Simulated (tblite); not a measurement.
C₅H₁₄BNSi: frequency calculation

- system: C₅H₁₄BNSi, SMILES B[Si](C)(C)N(C)C=C
- method: GFN2-xTB harmonic vibrations, gas phase (tblite 0.8.0)

It belongs to a series of runs on one base structure; here: H on N replaced by vinyl.

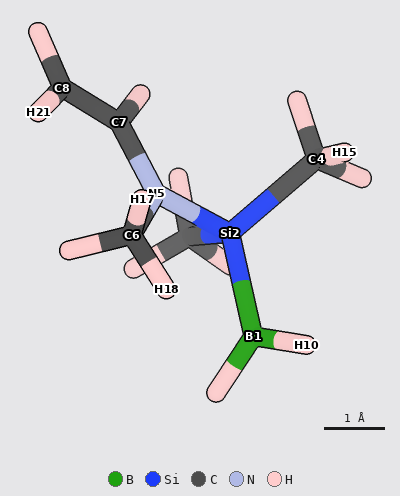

Fig. 1: The input geometry (stick view, seen at a tilt; atoms are numbered from 1 in the order of the input).

## Input file
```
{"job": {"kind": "ir", "xc": "GFN2-xTB", "basis": "xTB"}, "charge": 0, "multiplicity": 1}
B     -1.225526    -0.631466    -2.128240
Si    -0.973953     0.043949    -0.297112
C     -1.878325    -0.936616     1.082326
C     -1.437535     1.884476    -0.010185
N      0.757998    -0.124782    -0.032311
C      1.613971    -0.581076    -1.100097
C      1.363263     0.162533     1.169229
C      2.653862     0.060483     1.471822
H     -1.369341    -1.770477    -2.350254
H     -1.269238     0.087630    -3.049279
H     -1.545659    -1.970318     1.120185
H     -2.952176    -0.944316     0.918641
H     -1.705302    -0.503943     2.063236
H     -2.511525     2.032108    -0.078905
H     -0.971760     2.534902    -0.745461
H     -1.125462     2.230434     0.971056
H      2.373664     0.168853    -1.340174
H      1.005504    -0.760715    -1.988557
H      2.120994    -1.511661    -0.827426
H      0.662915     0.505434     1.917024
H      3.403010    -0.273079     0.777171
H      3.000209     0.317032     2.456462
```

The first line tells a small driver script what to run in tblite; the rest is the geometry in Å.

Command:
```bash
OMP_NUM_THREADS=1 python <driver script> task.json out
```

## Log
```
mode    cm-1     km/mol
  1      25.7      0.74
  2      64.5      0.18
  3      89.7      2.60
  4      90.4      0.08
  5     105.4      0.07
  6     134.2      0.15
  7     163.2      1.61
  8     181.7      2.45
  9     184.5      2.59
 10     206.4      1.79
 11     253.6      0.07
 12     277.9     16.98
 13     279.7      6.98
 14     336.3      7.17
 15     445.1     26.57
 16     605.3      6.35
 17     637.9      6.12
 18     642.2      0.70
 19     684.1      4.96
 20     711.2     93.75
 21     724.9     39.70
 22     737.6     31.89
 23     772.5      2.41
 24     797.8      8.89
 25     805.4    144.65
 26     828.5    104.69
 27     840.2    157.66
 28     989.6      8.84
 29     992.5     76.69
 30    1048.5     57.88
 31    1098.4      0.31
 32    1192.2     31.96
 33    1204.3    109.55
 34    1266.7    118.25
 35    1328.4     14.27
 36    1369.4     12.11
 37    1373.8     10.67
 38    1403.8     11.80
 39    1429.2     44.89
 40    1471.9      1.39
 41    1485.8      0.03
 42    1488.6      0.17
 43    1491.2      1.23
 44    1493.9      0.52
 45    1504.7     13.15
 46    1696.5    258.85
 47    2649.6     57.06
 48    2677.5    118.36
 49    2923.5     41.06
 50    2948.0     36.03
 51    2963.7     63.56
 52    3033.0     21.24
 53    3034.0     29.41
 54    3035.7      1.10
 55    3038.2     40.07
 56    3039.0     46.24
 57    3042.0     26.86
 58    3069.4     45.42
 59    3124.6     19.37
 60    3145.0     62.09
```

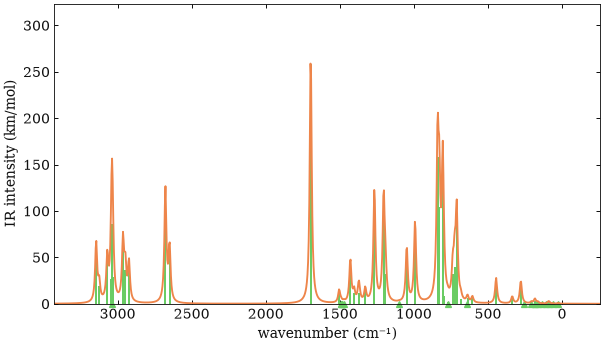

Fig. 2: Harmonic infrared spectrum, unscaled: sticks (degenerate modes added up, dark ones marked on the axis) with a Lorentzian envelope of 16 cm⁻¹ full width, scaled to the tallest stick. 60 modes from 26 to 3145 cm⁻¹, none imaginary. The strongest line is at 1696 cm⁻¹ (259 km/mol).

## Results in brief

```tsv
quantity	value
outcome	converged
total energy	−644.4461 eV
zero-point energy	112.4770 kcal/mol
hardware	1 CPU thread, shared host
wall time	1.7 s
peak memory	0.18 GiB
```

Hardware used: one thread of Arm Neoverse N1. The machine was shared with other jobs.
